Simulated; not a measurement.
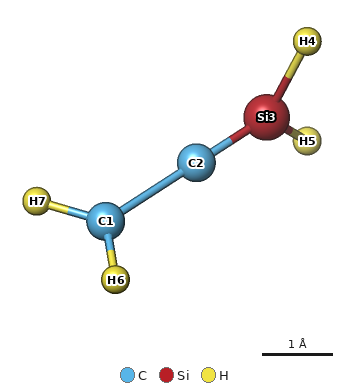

Starting structure of C$_{2}$H$_{4}$Si. Style: ball-and-stick. Shown from a free direction.

Computed with RKS PBE-D4/def2-SVP.

The input:
```yaml
crystal:
  periodic: [false, false, false]
  atoms:
    - {symbol: C, position_ang: [1.233267, 0.236741, 0.760475]}
    - {symbol: C, position_ang: [-0.180977, -0.035012, -0.111267]}
    - {symbol: Si, position_ang: [-1.276600, -0.244651, -0.787222]}
    - {symbol: H, position_ang: [-1.919629, -1.510584, -0.805375]}
    - {symbol: H, position_ang: [-1.898478, 0.779406, -1.549439]}
    - {symbol: H, position_ang: [1.202388, 0.564288, 1.768126]}
    - {symbol: H, position_ang: [2.185996, 0.084955, 0.321308]}
basis:
  gaussian: {orbitals: def2-SVP}
hamiltonian: {xc: pbe, dispersion: d4}
relax: {f_tol: 0.03, max_steps: 250}
```

Launched with:
```bash
dft run in.yaml --threads 2 --pin off --events-out ev --progress --plain --max-ram 4352MiB
```

What does the optimiser find from here?

Answer. Over 6 geometry steps the energy falls by 7.738 eV. Largest force component: 38 eV/Å at the start, 0.019 eV/Å at the end. The atom that moves furthest after the best rigid fit is C2 (0.32 Å). By element the largest moves are C 0.32 Å, H 0.12 Å, Si 0.08 Å. Among the contacts that change: C2–Si3 1.304 → 1.706 Å, C1–C2 1.683 → 1.322 Å, Si3–H4 1.420 → 1.492 Å, C1–H6 1.060 → 1.108 Å. The run took 6.5 s on 2 threads of Arm Neoverse V1, with other jobs on the host.

The structure at the end:

```xyz
7

C     1.1990    0.2291    0.7396
C     0.0886    0.0169    0.0547
Si   -1.3446   -0.2574   -0.8291
H    -2.0029   -1.5961   -0.8349
H    -1.9823    0.8330   -1.6228
H     1.1849    0.5742    1.7928
H     2.2032    0.0755    0.2964
```

The end point in the same view:

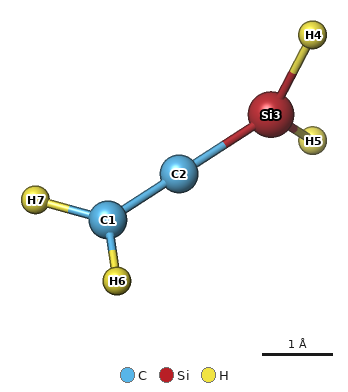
